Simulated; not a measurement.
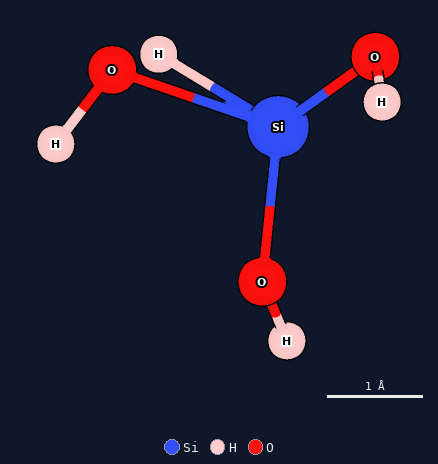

*The structure as given in the input (ball-and-stick view, seen at a tilt).*

Bond lengths as drawn: H–O 0.97 to 0.98 Å, H–Si 1.63 Å and O–Si 1.67 to 1.92 Å.

# Molecular dynamics of SiH$_{4}$O$_{3}$ (part 1 of 3)

The run: molecular dynamics of SiH$_{4}$O$_{3}$. Method and program: RKS PBE/def2-SVP.

It belongs to a series of runs on one base structure; here: dynamics from the highest image of the converged band.

**The input**
```yaml
crystal:
  periodic: [false, false, false]
  atoms:
    - { symbol: Si, position_ang: [-0.356728, -0.023933, 0.545509] }
    - { symbol: H, position_ang: [0.957263, -0.024958, 1.502647] }
    - { symbol: O, position_ang: [1.547242, 0.07057, 0.31634] }
    - { symbol: H, position_ang: [1.845516, -0.848284, 0.127278] }
    - { symbol: O, position_ang: [-0.91875, 1.346093, -0.234704] }
    - { symbol: H, position_ang: [-1.007126, 1.238819, -1.202589] }
    - { symbol: O, position_ang: [-0.647136, -1.357862, -0.466623] }
    - { symbol: H, position_ang: [-1.190581, -2.048944, -0.048557] }
basis:
  gaussian: { orbitals: def2-SVP }
hamiltonian:
  xc: pbe
md:
  timestep: 0.5
  n_steps: 200
  ensemble: nve
  temperature: 300.0
  initial_velocities: maxwell_boltzmann
  seed: 10432
```

Run on 1 thread of Arm Neoverse V1, 24 GiB of memory available, shared host.

Command:
```bash
dft run input.yaml --threads 1 --pin off --max-ram 2048MiB --backend cpu --events-out ev --progress --plain --runs-dir out
```

**Output**
```
Engine: dft, aarch64-unknown-linux-gnu
Functional definition: PBE
  parameter kappa = 0.804
  parameter beta = 0.06672455060314922
  exchange = pbe_x(kappa = kappa, mu = beta*pi^2/3)
  correlation = pbe_c(beta = beta)
857 factors; their error is unknown
mean field evaluation 1: about -14053.1832 eV, gradient 8.7e1 eV
mean field evaluation 2: about -13993.3894 eV, gradient 1.9e2 eV
mean field evaluation 4: about -14065.1202 eV, gradient 2.6e1 eV
mean field evaluation 8: about -14066.5459 eV, gradient 1.9e-1 eV
mean field evaluation 16: about -14066.5004 eV, gradient 2.5e-4 eV
mean field -14066.50042552 eV, -516.9343560213 hartree, gradient 3.1e-5 eV, S^2 0.000000; 0 other end points of the search recorded, 0 dependent functions left out
the calculation of the forces begins
reference -14066.50045704 eV, -516.9343571799 hartree; 21, 21 occupied and 59, 59 virtual orbitals, 857 factors
md step     0: t =     0.00 fs  T =   300.0 K  F+E_penalty+E_count = -14066.50042552 eV  E_kin = 0.232668 eV  conserved = -14066.26775752 eV  (27 SCF iters)
these checks for a lower state are left out or cut short: starts, cluster_reference, orbital_swaps, neighbouring_geometries, increment
857 factors; their error is unknown
mean field -14066.49845281 eV, -516.9342835258 hartree, gradient 1.2e-5 eV, S^2 0.000000; 0 other end points of the search recorded, 0 dependent functions left out
the calculation of the forces begins
reference -14066.49848440 eV, -516.9342846865 hartree; 21, 21 occupied and 59, 59 virtual orbitals, 857 factors
md step     1: t =     0.50 fs  T =   297.5 K  F+E_penalty+E_count = -14066.49845281 eV  E_kin = 0.230714 eV  conserved = -14066.26773834 eV  (30 SCF iters)
[... from here on the SCF iterations and repeated set-up lines of each step are left out, up to the last step ...]
md step     2: t =     1.00 fs  T =   290.3 K  F+E_penalty+E_count = -14066.49283902 eV  E_kin = 0.225152 eV  conserved = -14066.26768719 eV  (30 SCF iters)
md step     3: t =     1.50 fs  T =   279.5 K  F+E_penalty+E_count = -14066.48438921 eV  E_kin = 0.216770 eV  conserved = -14066.26761881 eV  (30 SCF iters)
md step     4: t =     2.00 fs  T =   266.4 K  F+E_penalty+E_count = -14066.47418269 eV  E_kin = 0.206632 eV  conserved = -14066.26755049 eV  (30 SCF iters)
md step     5: t =     2.50 fs  T =   252.5 K  F+E_penalty+E_count = -14066.46330035 eV  E_kin = 0.195804 eV  conserved = -14066.26749666 eV  (30 SCF iters)
md step     6: t =     3.00 fs  T =   238.7 K  F+E_penalty+E_count = -14066.45259863 eV  E_kin = 0.185135 eV  conserved = -14066.26746406 eV  (31 SCF iters)
md step     7: t =     3.50 fs  T =   225.8 K  F+E_penalty+E_count = -14066.44259787 eV  E_kin = 0.175146 eV  conserved = -14066.26745153 eV  (31 SCF iters)
md step     8: t =     4.00 fs  T =   214.1 K  F+E_penalty+E_count = -14066.43350000 eV  E_kin = 0.166049 eV  conserved = -14066.26745107 eV  (31 SCF iters)
md step     9: t =     4.50 fs  T =   203.5 K  F+E_penalty+E_count = -14066.42531065 eV  E_kin = 0.157858 eV  conserved = -14066.26745227 eV  (31 SCF iters)
md step    10: t =     5.00 fs  T =   194.1 K  F+E_penalty+E_count = -14066.41800344 eV  E_kin = 0.150557 eV  conserved = -14066.26744652 eV  (31 SCF iters)
md step    11: t =     5.50 fs  T =   186.0 K  F+E_penalty+E_count = -14066.41165485 eV  E_kin = 0.144224 eV  conserved = -14066.26743125 eV  (31 SCF iters)
md step    12: t =     6.00 fs  T =   179.3 K  F+E_penalty+E_count = -14066.40648474 eV  E_kin = 0.139073 eV  conserved = -14066.26741190 eV  (31 SCF iters)
md step    13: t =     6.50 fs  T =   174.5 K  F+E_penalty+E_count = -14066.40277249 eV  E_kin = 0.135372 eV  conserved = -14066.26740035 eV  (31 SCF iters)
md step    14: t =     7.00 fs  T =   171.8 K  F+E_penalty+E_count = -14066.40067574 eV  E_kin = 0.133266 eV  conserved = -14066.26740930 eV  (31 SCF iters)
md step    15: t =     7.50 fs  T =   171.0 K  F+E_penalty+E_count = -14066.40003866 eV  E_kin = 0.132594 eV  conserved = -14066.26744489 eV  (31 SCF iters)
md step    16: t =     8.00 fs  T =   171.2 K  F+E_penalty+E_count = -14066.40030191 eV  E_kin = 0.132800 eV  conserved = -14066.26750176 eV  (31 SCF iters)
md step    17: t =     8.50 fs  T =   171.5 K  F+E_penalty+E_count = -14066.40058796 eV  E_kin = 0.133024 eV  conserved = -14066.26756413 eV  (28 SCF iters)
md step    18: t =     9.00 fs  T =   170.6 K  F+E_penalty+E_count = -14066.39994536 eV  E_kin = 0.132333 eV  conserved = -14066.26761205 eV  (31 SCF iters)
md step    19: t =     9.50 fs  T =   167.6 K  F+E_penalty+E_count = -14066.39765296 eV  E_kin = 0.130022 eV  conserved = -14066.26763060 eV  (30 SCF iters)
md step    20: t =    10.00 fs  T =   162.3 K  F+E_penalty+E_count = -14066.39345377 eV  E_kin = 0.125839 eV  conserved = -14066.26761443 eV  (30 SCF iters)
md step    21: t =    10.50 fs  T =   154.8 K  F+E_penalty+E_count = -14066.38763604 eV  E_kin = 0.120067 eV  conserved = -14066.26756869 eV  (30 SCF iters)
md step    22: t =    11.00 fs  T =   146.3 K  F+E_penalty+E_count = -14066.38095162 eV  E_kin = 0.113446 eV  conserved = -14066.26750582 eV  (30 SCF iters)
md step    23: t =    11.50 fs  T =   137.9 K  F+E_penalty+E_count = -14066.37442434 eV  E_kin = 0.106985 eV  conserved = -14066.26743944 eV  (30 SCF iters)
md step    24: t =    12.00 fs  T =   131.2 K  F+E_penalty+E_count = -14066.36913264 eV  E_kin = 0.101752 eV  conserved = -14066.26738062 eV  (29 SCF iters)
md step    25: t =    12.50 fs  T =   127.3 K  F+E_penalty+E_count = -14066.36603311 eV  E_kin = 0.098698 eV  conserved = -14066.26733550 eV  (30 SCF iters)
md step    26: t =    13.00 fs  T =   127.1 K  F+E_penalty+E_count = -14066.36586298 eV  E_kin = 0.098558 eV  conserved = -14066.26730503 eV  (29 SCF iters)
md step    27: t =    13.50 fs  T =   131.3 K  F+E_penalty+E_count = -14066.36912556 eV  E_kin = 0.101839 eV  conserved = -14066.26728623 eV  (30 SCF iters)
md step    28: t =    14.00 fs  T =   140.4 K  F+E_penalty+E_count = -14066.37613818 eV  E_kin = 0.108864 eV  conserved = -14066.26727429 eV  (30 SCF iters)
md step    29: t =    14.50 fs  T =   154.5 K  F+E_penalty+E_count = -14066.38710731 eV  E_kin = 0.119842 eV  conserved = -14066.26726522 eV  (30 SCF iters)
md step    30: t =    15.00 fs  T =   174.0 K  F+E_penalty+E_count = -14066.40218849 eV  E_kin = 0.134930 eV  conserved = -14066.26725821 eV  (29 SCF iters)
md step    31: t =    15.50 fs  T =   198.9 K  F+E_penalty+E_count = -14066.42149576 eV  E_kin = 0.154239 eV  conserved = -14066.26725676 eV  (30 SCF iters)
md step    32: t =    16.00 fs  T =   229.2 K  F+E_penalty+E_count = -14066.44504897 eV  E_kin = 0.177783 eV  conserved = -14066.26726619 eV  (29 SCF iters)
md step    33: t =    16.50 fs  T =   264.8 K  F+E_penalty+E_count = -14066.47269329 eV  E_kin = 0.205403 eV  conserved = -14066.26729007 eV  (29 SCF iters)
md step    34: t =    17.00 fs  T =   305.2 K  F+E_penalty+E_count = -14066.50405328 eV  E_kin = 0.236727 eV  conserved = -14066.26732618 eV  (28 SCF iters)
md step    35: t =    17.50 fs  T =   349.7 K  F+E_penalty+E_count = -14066.53857841 eV  E_kin = 0.271212 eV  conserved = -14066.26736623 eV  (28 SCF iters)
md step    36: t =    18.00 fs  T =   397.5 K  F+E_penalty+E_count = -14066.57567815 eV  E_kin = 0.308277 eV  conserved = -14066.26740118 eV  (28 SCF iters)
md step    37: t =    18.50 fs  T =   448.0 K  F+E_penalty+E_count = -14066.61487082 eV  E_kin = 0.347443 eV  conserved = -14066.26742818 eV  (28 SCF iters)
md step    38: t =    19.00 fs  T =   500.8 K  F+E_penalty+E_count = -14066.65583926 eV  E_kin = 0.388385 eV  conserved = -14066.26745446 eV  (28 SCF iters)
md step    39: t =    19.50 fs  T =   555.5 K  F+E_penalty+E_count = -14066.69832639 eV  E_kin = 0.430830 eV  conserved = -14066.26749607 eV  (28 SCF iters)
md step    40: t =    20.00 fs  T =   611.6 K  F+E_penalty+E_count = -14066.74189446 eV  E_kin = 0.474326 eV  conserved = -14066.26756853 eV  (27 SCF iters)
md step    41: t =    20.50 fs  T =   667.9 K  F+E_penalty+E_count = -14066.78568185 eV  E_kin = 0.518008 eV  conserved = -14066.26767425 eV  (28 SCF iters)
md step    42: t =    21.00 fs  T =   722.8 K  F+E_penalty+E_count = -14066.82834695 eV  E_kin = 0.560556 eV  conserved = -14066.26779133 eV  (28 SCF iters)
md step    43: t =    21.50 fs  T =   774.2 K  F+E_penalty+E_count = -14066.86835296 eV  E_kin = 0.600477 eV  conserved = -14066.26787622 eV  (28 SCF iters)
md step    44: t =    22.00 fs  T =   820.9 K  F+E_penalty+E_count = -14066.90455962 eV  E_kin = 0.636674 eV  conserved = -14066.26788604 eV  (28 SCF iters)
md step    45: t =    22.50 fs  T =   862.6 K  F+E_penalty+E_count = -14066.93680829 eV  E_kin = 0.668995 eV  conserved = -14066.26781357 eV  (27 SCF iters)
md step    46: t =    23.00 fs  T =   900.4 K  F+E_penalty+E_count = -14066.96601624 eV  E_kin = 0.698308 eV  conserved = -14066.26770790 eV  (27 SCF iters)
md step    47: t =    23.50 fs  T =   935.9 K  F+E_penalty+E_count = -14066.99350898 eV  E_kin = 0.725858 eV  conserved = -14066.26765102 eV  (27 SCF iters)
md step    48: t =    24.00 fs  T =   969.9 K  F+E_penalty+E_count = -14067.01993826 eV  E_kin = 0.752244 eV  conserved = -14066.26769392 eV  (28 SCF iters)
md step    49: t =    24.50 fs  T =  1001.6 K  F+E_penalty+E_count = -14067.04463972 eV  E_kin = 0.776827 eV  conserved = -14066.26781291 eV  (27 SCF iters)
md step    50: t =    25.00 fs  T =  1029.0 K  F+E_penalty+E_count = -14067.06601575 eV  E_kin = 0.798087 eV  conserved = -14066.26792897 eV  (28 SCF iters)
md step    51: t =    25.50 fs  T =  1050.5 K  F+E_penalty+E_count = -14067.08266430 eV  E_kin = 0.814694 eV  conserved = -14066.26797047 eV  (28 SCF iters)
md step    52: t =    26.00 fs  T =  1065.6 K  F+E_penalty+E_count = -14067.09439010 eV  E_kin = 0.826474 eV  conserved = -14066.26791636 eV  (28 SCF iters)
md step    53: t =    26.50 fs  T =  1076.2 K  F+E_penalty+E_count = -14067.10247549 eV  E_kin = 0.834680 eV  conserved = -14066.26779534 eV  (28 SCF iters)
md step    54: t =    27.00 fs  T =  1085.1 K  F+E_penalty+E_count = -14067.10922087 eV  E_kin = 0.841564 eV  conserved = -14066.26765651 eV  (28 SCF iters)
md step    55: t =    27.50 fs  T =  1095.5 K  F+E_penalty+E_count = -14067.11716195 eV  E_kin = 0.849618 eV  conserved = -14066.26754434 eV  (28 SCF iters)
md step    56: t =    28.00 fs  T =  1110.0 K  F+E_penalty+E_count = -14067.12833862 eV  E_kin = 0.860849 eV  conserved = -14066.26748958 eV  (28 SCF iters)
md step    57: t =    28.50 fs  T =  1129.9 K  F+E_penalty+E_count = -14067.14377610 eV  E_kin = 0.876267 eV  conserved = -14066.26750918 eV  (28 SCF iters)
md step    58: t =    29.00 fs  T =  1154.8 K  F+E_penalty+E_count = -14067.16319712 eV  E_kin = 0.895591 eV  conserved = -14066.26760637 eV  (28 SCF iters)
md step    59: t =    29.50 fs  T =  1182.6 K  F+E_penalty+E_count = -14067.18497467 eV  E_kin = 0.917209 eV  conserved = -14066.26776596 eV  (28 SCF iters)
md step    60: t =    30.00 fs  T =  1210.0 K  F+E_penalty+E_count = -14067.20639999 eV  E_kin = 0.938454 eV  conserved = -14066.26794642 eV  (28 SCF iters)
md step    61: t =    30.50 fs  T =  1233.0 K  F+E_penalty+E_count = -14067.22436942 eV  E_kin = 0.956290 eV  conserved = -14066.26807980 eV  (28 SCF iters)
md step    62: t =    31.00 fs  T =  1248.6 K  F+E_penalty+E_count = -14067.23646786 eV  E_kin = 0.968377 eV  conserved = -14066.26809082 eV  (28 SCF iters)
md step    63: t =    31.50 fs  T =  1256.1 K  F+E_penalty+E_count = -14067.24212254 eV  E_kin = 0.974179 eV  conserved = -14066.26794400 eV  (28 SCF iters)
md step    64: t =    32.00 fs  T =  1257.7 K  F+E_penalty+E_count = -14067.24313394 eV  E_kin = 0.975442 eV  conserved = -14066.26769152 eV  (28 SCF iters)
md step    65: t =    32.50 fs  T =  1257.7 K  F+E_penalty+E_count = -14067.24290027 eV  E_kin = 0.975429 eV  conserved = -14066.26747099 eV  (28 SCF iters)
md step    66: t =    33.00 fs  T =  1259.7 K  F+E_penalty+E_count = -14067.24441523 eV  E_kin = 0.976995 eV  conserved = -14066.26742063 eV  (28 SCF iters)
md step    67: t =    33.50 fs  T =  1264.5 K  F+E_penalty+E_count = -14067.24829486 eV  E_kin = 0.980730 eV  conserved = -14066.26756490 eV  (28 SCF iters)
md step    68: t =    34.00 fs  T =  1269.6 K  F+E_penalty+E_count = -14067.25243665 eV  E_kin = 0.984647 eV  conserved = -14066.26778996 eV  (27 SCF iters)
md step    69: t =    34.50 fs  T =  1271.0 K  F+E_penalty+E_count = -14067.25365514 eV  E_kin = 0.985716 eV  conserved = -14066.26793876 eV  (28 SCF iters)
md step    70: t =    35.00 fs  T =  1266.2 K  F+E_penalty+E_count = -14067.24995330 eV  E_kin = 0.982025 eV  conserved = -14066.26792814 eV  (28 SCF iters)
md step    71: t =    35.50 fs  T =  1255.8 K  F+E_penalty+E_count = -14067.24174952 eV  E_kin = 0.973965 eV  conserved = -14066.26778416 eV  (28 SCF iters)
md step    72: t =    36.00 fs  T =  1242.9 K  F+E_penalty+E_count = -14067.23150121 eV  E_kin = 0.963907 eV  conserved = -14066.26759463 eV  (28 SCF iters)
md step    73: t =    36.50 fs  T =  1231.3 K  F+E_penalty+E_count = -14067.22236951 eV  E_kin = 0.954925 eV  conserved = -14066.26744464 eV  (28 SCF iters)
md step    74: t =    37.00 fs  T =  1224.3 K  F+E_penalty+E_count = -14067.21688422 eV  E_kin = 0.949504 eV  conserved = -14066.26738061 eV  (28 SCF iters)
md step    75: t =    37.50 fs  T =  1223.3 K  F+E_penalty+E_count = -14067.21616902 eV  E_kin = 0.948758 eV  conserved = -14066.26741078 eV  (28 SCF iters)
md step    76: t =    38.00 fs  T =  1227.8 K  F+E_penalty+E_count = -14067.21976821 eV  E_kin = 0.952249 eV  conserved = -14066.26751963 eV  (28 SCF iters)
md step    77: t =    38.50 fs  T =  1235.5 K  F+E_penalty+E_count = -14067.22588600 eV  E_kin = 0.958209 eV  conserved = -14066.26767653 eV  (28 SCF iters)
md step    78: t =    39.00 fs  T =  1243.1 K  F+E_penalty+E_count = -14067.23190221 eV  E_kin = 0.964067 eV  conserved = -14066.26783535 eV  (27 SCF iters)
md step    79: t =    39.50 fs  T =  1247.1 K  F+E_penalty+E_count = -14067.23514055 eV  E_kin = 0.967205 eV  conserved = -14066.26793568 eV  (28 SCF iters)
md step    80: t =    40.00 fs  T =  1245.4 K  F+E_penalty+E_count = -14067.23382763 eV  E_kin = 0.965904 eV  conserved = -14066.26792378 eV  (28 SCF iters)
md step    81: t =    40.50 fs  T =  1238.0 K  F+E_penalty+E_count = -14067.22792514 eV  E_kin = 0.960136 eV  conserved = -14066.26778873 eV  (28 SCF iters)
md step    82: t =    41.00 fs  T =  1227.1 K  F+E_penalty+E_count = -14067.21927450 eV  E_kin = 0.951680 eV  conserved = -14066.26759452 eV  (29 SCF iters)
md step    83: t =    41.50 fs  T =  1216.1 K  F+E_penalty+E_count = -14067.21062417 eV  E_kin = 0.943163 eV  conserved = -14066.26746154 eV  (29 SCF iters)
md step    84: t =    42.00 fs  T =  1207.4 K  F+E_penalty+E_count = -14067.20386963 eV  E_kin = 0.936388 eV  conserved = -14066.26748175 eV  (30 SCF iters)
md step    85: t =    42.50 fs  T =  1200.5 K  F+E_penalty+E_count = -14067.19872482 eV  E_kin = 0.931087 eV  conserved = -14066.26763826 eV  (30 SCF iters)
md step    86: t =    43.00 fs  T =  1192.9 K  F+E_penalty+E_count = -14067.19297287 eV  E_kin = 0.925161 eV  conserved = -14066.26781169 eV  (30 SCF iters)
md step    87: t =    43.50 fs  T =  1181.5 K  F+E_penalty+E_count = -14067.18418954 eV  E_kin = 0.916314 eV  conserved = -14066.26787593 eV  (29 SCF iters)
md step    88: t =    44.00 fs  T =  1165.3 K  F+E_penalty+E_count = -14067.17157968 eV  E_kin = 0.903791 eV  conserved = -14066.26778882 eV  (30 SCF iters)
md step    89: t =    44.50 fs  T =  1146.3 K  F+E_penalty+E_count = -14067.15661028 eV  E_kin = 0.889006 eV  conserved = -14066.26760410 eV  (30 SCF iters)
md step    90: t =    45.00 fs  T =  1128.0 K  F+E_penalty+E_count = -14067.14222745 eV  E_kin = 0.874811 eV  conserved = -14066.26741612 eV  (30 SCF iters)
md step    91: t =    45.50 fs  T =  1114.2 K  F+E_penalty+E_count = -14067.13143307 eV  E_kin = 0.864135 eV  conserved = -14066.26729803 eV  (30 SCF iters)
md step    92: t =    46.00 fs  T =  1107.4 K  F+E_penalty+E_count = -14067.12614523 eV  E_kin = 0.858871 eV  conserved = -14066.26727454 eV  (30 SCF iters)
md step    93: t =    46.50 fs  T =  1108.2 K  F+E_penalty+E_count = -14067.12677354 eV  E_kin = 0.859440 eV  conserved = -14066.26733334 eV  (30 SCF iters)
md step    94: t =    47.00 fs  T =  1115.2 K  F+E_penalty+E_count = -14067.13238141 eV  E_kin = 0.864933 eV  conserved = -14066.26744809 eV  (31 SCF iters)
md step    95: t =    47.50 fs  T =  1126.3 K  F+E_penalty+E_count = -14067.14110913 eV  E_kin = 0.873519 eV  conserved = -14066.26758968 eV  (30 SCF iters)
md step    96: t =    48.00 fs  T =  1138.5 K  F+E_penalty+E_count = -14067.15067721 eV  E_kin = 0.882955 eV  conserved = -14066.26772222 eV  (30 SCF iters)
md step    97: t =    48.50 fs  T =  1149.1 K  F+E_penalty+E_count = -14067.15899864 eV  E_kin = 0.891200 eV  conserved = -14066.26779879 eV  (28 SCF iters)
md step    98: t =    49.00 fs  T =  1156.8 K  F+E_penalty+E_count = -14067.16492890 eV  E_kin = 0.897155 eV  conserved = -14066.26777342 eV  (29 SCF iters)
md step    99: t =    49.50 fs  T =  1162.1 K  F+E_penalty+E_count = -14067.16892980 eV  E_kin = 0.901291 eV  conserved = -14066.26763915 eV  (29 SCF iters)
md step   100: t =    50.00 fs  T =  1167.7 K  F+E_penalty+E_count = -14067.17310357 eV  E_kin = 0.905642 eV  conserved = -14066.26746144 eV  (29 SCF iters)
md step   101: t =    50.50 fs  T =  1176.9 K  F+E_penalty+E_count = -14067.18013763 eV  E_kin = 0.912774 eV  conserved = -14066.26736403 eV  (29 SCF iters)
md step   102: t =    51.00 fs  T =  1191.4 K  F+E_penalty+E_count = -14067.19143644 eV  E_kin = 0.923990 eV  conserved = -14066.26744626 eV  (29 SCF iters)
md step   103: t =    51.50 fs  T =  1209.4 K  F+E_penalty+E_count = -14067.20567799 eV  E_kin = 0.937987 eV  conserved = -14066.26769127 eV  (29 SCF iters)
md step   104: t =    52.00 fs  T =  1226.4 K  F+E_penalty+E_count = -14067.21909821 eV  E_kin = 0.951136 eV  conserved = -14066.26796269 eV  (29 SCF iters)
md step   105: t =    52.50 fs  T =  1237.1 K  F+E_penalty+E_count = -14067.22752924 eV  E_kin = 0.959426 eV  conserved = -14066.26810351 eV  (29 SCF iters)
md step   106: t =    53.00 fs  T =  1238.7 K  F+E_penalty+E_count = -14067.22875664 eV  E_kin = 0.960711 eV  conserved = -14066.26804521 eV  (29 SCF iters)
md step   107: t =    53.50 fs  T =  1232.3 K  F+E_penalty+E_count = -14067.22358552 eV  E_kin = 0.955747 eV  conserved = -14066.26783889 eV  (29 SCF iters)
```

The PBE/def2-SVP dynamics run behind this (8 atoms in its input) needed 6.6 min of wall time on one thread of Arm Neoverse V1. The machine was shared with other jobs. The program was a development build.
